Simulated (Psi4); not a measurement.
# UPBE/aug-cc-pVDZ run of CH5Si (SMILES C[SiH2])

What is the vertical ionisation energy of CH5Si at UPBE/aug-cc-pVDZ? 

The results are computed with Psi4 1.11.

1 further run of the same task is left out (it didn't finish).

**1. The molecule**

The species is CH5Si (7 atoms), meant as a doublet with charge 0. SMILES: `C[SiH2]`. Geometry: relaxed at PBE0-D4/def2-TZVP.

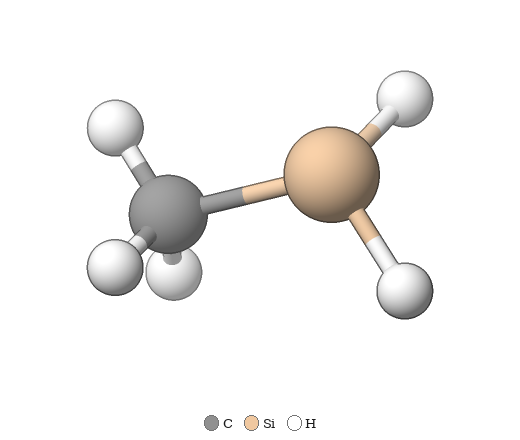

The structure, seen from a chosen angle (carbon grey, silicon light orange, hydrogen white).

**2. Energy and forces at UPBE/aug-cc-pVDZ**

calc.py

```python
import psi4

psi4.set_memory(2200000000)
psi4.set_num_threads(1)
psi4.set_output_file('ch5si.out', False)

mol = psi4.geometry("""
0 2
C
Si 1 1.87494
H 1 1.094317 2 110.52863
H 1 1.091743 3 108.14509 2 -121.48438
H 1 1.091674 4 108.25734 3 116.95988
H 2 1.490529 1 111.77425 5 -58.24645
H 2 1.490422 6 109.46142 1 124.39949
symmetry c1
no_reorient
no_com
""")

psi4.set_options({
    'basis': 'aug-cc-pVDZ',
    'reference': 'uks',
    'puream': True,
    'e_convergence': 1e-09,
    'd_convergence': 1e-08,
    'scf_type': 'pk',
    'dft_radial_points': 99,
    'dft_spherical_points': 590,
    'maxiter': 100,
})

result, w = psi4.gradient("pbe", return_wfn=True)
psi4.oeprop(w, "MULLIKEN_CHARGES", "WIBERG_LOWDIN_INDICES", "MAYER_INDICES")
print('gradient / Eh bohr^-1')
print(result.np.round(6))
print(f'energy = {w.energy():.10f} Eh')
for k, v in sorted(psi4.core.scalar_variables().items()):
    print(f'{k:45s} {v:18.10f}')
```

Run with:

```bash
python calc.py
```

ch5si.out:

```text
[...]
  Running in c1 symmetry.
[...]
  Nuclear repulsion =   55.683071782465383
[...]
  Multiplicity = 2
[...]
  Nalpha       = 13
  Nbeta        = 12
[...]
    Number of basis functions: 95
[...]
   @UKS iter   1:  -329.92153868969433   -9.51885e-02   9.15410e-03 ADIIS/DIIS
[...]
   @UKS iter  12:  -330.33648784548160   -1.59162e-12   3.16365e-09 DIIS
[...]
   @S^2 Observed:                7.522827870E-01
[...]
  @UKS Final Energy:  -330.33648784548160
   => Energetics <=
    Nuclear Repulsion Energy =             55.6830717824653831
    One-Electron Energy =                -565.5771222156382692
    Two-Electron Energy =                 207.4905519794130839
    DFT Exchange-Correlation Energy =     -27.9329893917218364
    Empirical Dispersion Energy =           0.0000000000000000
    VV10 Nonlocal Energy =                  0.0000000000000000
    Total Energy =                       -330.3364878454815994
[...]
 Multipole Moments:
 ------------------------------------------------------------------------------------
     Multipole            Electronic (a.u.)      Nuclear  (a.u.)        Total (a.u.)
 ------------------------------------------------------------------------------------
 L = 1.  Multiply by 2.5417464519 to convert [e a0] to [Debye]
 Dipole X            :          0.0020842           -0.0019663            0.0001179
 Dipole Y            :         -1.0873143            1.1039403            0.0166260
 Dipole Z            :          1.9960006           -2.3714353           -0.3754347
 Magnitude           :                                                    0.3758027
[...]
  -Total Gradient:
     Atom            X                  Y                   Z
    ------   -----------------  -----------------  -----------------
       1       -0.000045780400     0.000751767665    -0.000630679596
       2        0.000028961969     0.005566280234    -0.003851897111
       3        0.000005972337    -0.008495447678     0.003296869711
       4       -0.007196106882     0.004085711996     0.003525177125
       5        0.007229255766     0.004107150461     0.003538149838
       6        0.006054208162    -0.002991129463    -0.002933839550
       7       -0.006076522722    -0.003025064828    -0.002943798693
[...]
  Mulliken Charges: (a.u.)
   Center  Symbol    Alpha    Beta     Spin     Total
       1     C     2.68754  2.67990  0.00764  0.63256
       2    SI     7.63020  6.68283  0.94737 -0.31303
       3     H     0.65245  0.63214  0.02031 -0.28459
       4     H     0.63992  0.64534 -0.00543 -0.28526
       5     H     0.64005  0.64548 -0.00543 -0.28553
       6     H     0.37496  0.35722  0.01773  0.26782
       7     H     0.37488  0.35708  0.01780  0.26804
   Total alpha = 13.00000, Total beta = 12.00000, Total charge = -0.00000
  Mayer Bond Indices:
[...]
```

On the terminal:

```text
gradient / Eh bohr^-1
[[-4.600e-05  7.520e-04 -6.310e-04]
 [ 2.900e-05  5.566e-03 -3.852e-03]
 [ 6.000e-06 -8.495e-03  3.297e-03]
 [-7.196e-03  4.086e-03  3.525e-03]
 [ 7.229e-03  4.107e-03  3.538e-03]
 [ 6.054e-03 -2.991e-03 -2.934e-03]
 [-6.077e-03 -3.025e-03 -2.944e-03]]
energy = -330.3364878455 Eh
CURRENT ENERGY                                   -330.3364878455
CURRENT REFERENCE ENERGY                         -330.3364878455
DD SOLVATION ENERGY                                 0.0000000000
DFT FUNCTIONAL TOTAL ENERGY                      -330.3364878455
DFT TOTAL ENERGY                                 -330.3364878455
DFT VV10 ENERGY                                     0.0000000000
DFT XC ENERGY                                     -27.9329893917
GRID ELECTRONS ALPHA                               13.0000005647
GRID ELECTRONS BETA                                12.0000000734
GRID ELECTRONS TOTAL                               25.0000006382
NUCLEAR REPULSION ENERGY                           55.6830717825
ONE-ELECTRON ENERGY                              -565.5771222156
PCM POLARIZATION ENERGY                             0.0000000000
PE ENERGY                                           0.0000000000
SCF ITERATION ENERGY                             -330.3364878455
SCF ITERATIONS                                     12.0000000000
SCF TOTAL ENERGY                                 -330.3364878455
TWO-ELECTRON ENERGY                               207.4905519794
XC GRID RADIAL POINTS                              99.0000000000
XC GRID SPHERICAL POINTS                          590.0000000000
XC GRID TOTAL POINTS                           393153.0000000000
```

Run time: 62 s. Hardware: 1 thread of Intel Xeon Platinum 8259CL at 2.50GHz (Skylake/Cascade Lake), shared host; peak memory 1 GiB.

**3. The singlet cation: the energy at PBE/aug-cc-pVDZ**

input.inp

```
memory 2.2 GB

molecule m {
  1 1
  C     -0.122600    -0.803200     0.095200
  Si     0.176200     1.034800     0.314000
  H     -0.204800    -1.054900    -0.966600
  H      0.699200    -1.383300     0.519500
  H     -1.047100    -1.107700     0.589500
  H     -0.951500     1.846400    -0.225700
  H      1.450600     1.468000    -0.326000
  symmetry c1
}

set {
  basis                aug-cc-pVDZ
  puream               true
  e_convergence        1e-09
  d_convergence        1e-08
  scf_type             pk
  dft_radial_points    99
  dft_spherical_points 590
}

e_tot, wfn = energy('pbe', return_wfn=True)
oeprop(wfn, 'LOWDIN_CHARGES', 'WIBERG_LOWDIN_INDICES', 'MAYER_INDICES')
```

Run with:

```bash
psi4 input.inp input.out -n 1
```

input.out:

```text
[...]
  Running in c1 symmetry.
[...]
  Nuclear repulsion =   55.683077117445883
[...]
  Multiplicity = 1
[...]
  Nalpha       = 12
  Nbeta        = 12
[...]
    Number of basis functions: 95
[...]
   @RKS iter   1:  -329.66162255874298    1.64728e-01   8.75761e-03 DIIS/ADIIS
[...]
   @RKS iter  11:  -330.03618074109198   -6.19593e-11   6.64786e-09 DIIS
[...]
    Orbital Energies [Eh]
    ---------------------
    Doubly Occupied:
       1A    -65.747758     2A    -10.120329     3A     -5.371448
       4A     -3.791411     5A     -3.778876     6A     -3.778526
       7A     -0.869214     8A     -0.712793     9A     -0.593629
      10A     -0.591383    11A     -0.542676    12A     -0.536370
[...]
  @RKS Final Energy:  -330.03618074109198
   => Energetics <=
    Nuclear Repulsion Energy =             55.6830771174458832
    One-Electron Energy =                -558.9264812635391309
    Two-Electron Energy =                 200.8539040690913566
    DFT Exchange-Correlation Energy =     -27.6466806640900735
    Empirical Dispersion Energy =           0.0000000000000000
    VV10 Nonlocal Energy =                  0.0000000000000000
    Total Energy =                       -330.0361807410919823
[...]
 Multipole Moments:
 ------------------------------------------------------------------------------------
     Multipole            Electronic (a.u.)      Nuclear  (a.u.)        Total (a.u.)
 ------------------------------------------------------------------------------------
 L = 1.  Multiply by 2.5417464519 to convert [e a0] to [Debye]
 Dipole X            :          0.4680846           -0.4025339            0.0655507
 Dipole Y            :          2.5279932           -2.1903070            0.3376861
 Dipole Z            :          1.6640598           -1.3721925            0.2918672
 Magnitude           :                                                    0.4511267
[...]
```

Wall time 30 s (1 thread of Intel Xeon Platinum 8259CL at 2.50GHz (Skylake/Cascade Lake), shared host); peak memory 1 GiB.

**4. What came out**

Level: UPBE/aug-cc-pVDZ.

| quantity | value |
| --- | --- |
| doublet CH5Si: total energy | -330.33649 Eh |
| doublet CH5Si: dipole moment | 0.96 D |
| doublet CH5Si: HOMO energy (highest over α and β) | -4.83 eV |
| doublet CH5Si: LUMO energy (lowest over α and β) | -3.06 eV |
| doublet CH5Si: ⟨S²⟩ | 0.752 |
| doublet CH5Si: largest force on an atom | 0.469 eV/Å |
| singlet cation: total energy | -330.03618 Eh |
| singlet cation: HOMO energy | -14.60 eV |
| singlet cation: LUMO energy | -11.31 eV |
| singlet cation: HOMO–LUMO gap | 3.29 eV |
| vertical ionisation energy (to the singlet cation) | 8.172 eV |

In words: Removing an electron at fixed nuclei costs 8.17 eV (788 kJ/mol). The largest force (doublet CH5Si) is 0.47 eV/Å: the shape isn't a stationary point for this species at this level. Only the singlet of the ionised species was computed; a triplet could lie lower.
